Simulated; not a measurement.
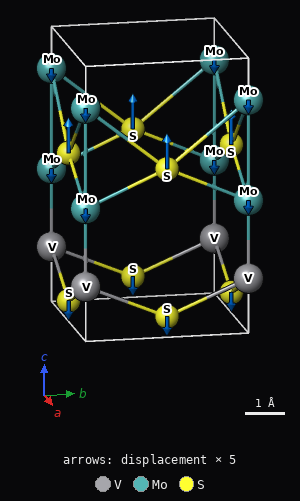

A relaxation of solid VMo₂S₄ (a generated structure, set up in P4mm). The starting structure is drawn; blue arrows show the displacements (the part carried along by the change of the cell is left out), magnified 5 times.

A ball-and-stick model of the cell of the calculation, seen slightly off an axis.

These are results of DFT PBE, scalar-relativistic, plane waves, PAW, not measurements.

Input file:
```yaml
crystal:
  lattice:
    - [4.3668342071, 0.0, 0.0]
    - [0.0, 4.3668342071, 0.0]
    - [0.0, 0.0, 7.4444229228]
  atoms:
    - { symbol: V, position: [0.0, 0.0, 0.198849923], spin: 0.31 }
    - { symbol: Mo, position: [0.0, 0.0, 0.8474900252], spin: 2.02 }
    - { symbol: Mo, position: [0.0, 0.0, 0.4825344944] }
    - { symbol: S, position: [0.0, 0.5, 0.6124419104] }
    - { symbol: S, position: [0.5, 0.0, 0.6124419104] }
    - { symbol: S, position: [0.0, 0.5, 0.0754554283] }
    - { symbol: S, position: [0.5, 0.0, 0.0754554283] }
basis:
  ecutwfc: 420
kpoints:
  mp_grid: { grid: [8, 8, 6] }
hamiltonian:
  xc: pbe
scf:
  occupations: { method: gaussian, width: 0.1 }
output:
  forces: true
  stress: true
  eigenvalues: true
  populations: true
magnetization:
  spin_polarized: true
relax:
  adjacent_minimum: "off"
  f_tol: 0.01
  max_steps: 80
  cell: { stress_tol: 0.05 }
```

Run as
```bash
dft run input.yaml --threads 1 --pin off --max-ram 2560MiB --backend cpu --events-out ev --progress --plain --runs-dir out
```

Q: Describe the change and its energy.

A: Over 7 accepted moves (9 points after the start) the energy falls by 25.1 meV per atom. The largest force component goes from 0.59 to 0.00077 eV/Å. The pressure goes from −0.95 to 0.00 GPa. The line search rejected the trial step at point 2 of the run. The SCF was repeated once at an unchanged geometry on a basis and grid sized afresh for the cell, which shifted the energy by 0.2 meV per atom at most. The largest moves relative to the cell, 0.20 Å, are those of S4 and S5. S4 goes along +c. Largest moves by element: S 0.20 Å, Mo 0.08 Å, V 0.01 Å. The volume changes by −5.5 %, with a = b 4.367 → 4.241 Å (−2.9 %), c 7.444 → 7.455 Å (+0.1 %). Near-neighbour distances that change, for instance: Mo2–S4 2.798 → 2.582 Å, V1–Mo2 2.616 → 2.693 Å, Mo3–S4 2.388 → 2.461 Å, V1–Mo3 2.112 → 2.040 Å. Among the angles between lasting bonds that change: S4–Mo3–S4 132.2° → 119.0°, Mo3–S4–Mo3 132.2° → 119.0°, Mo2–S4–Mo3 165.2° → 175.7°. The space group stays P4mm (No. 99). The program noted that the starting moments weren't kept. The run may lie on a higher electronic state than the lowest, so the end point isn't shown to be the ground-state structure.

Time and hardware: the PBE cell relaxation behind this (7 atoms in its input) took 11 min (wall time) on one thread of Intel Xeon 6975P-C (Granite Rapids), with a peak memory of 0.79 GiB. The host was shared with other jobs. The program was a development build.
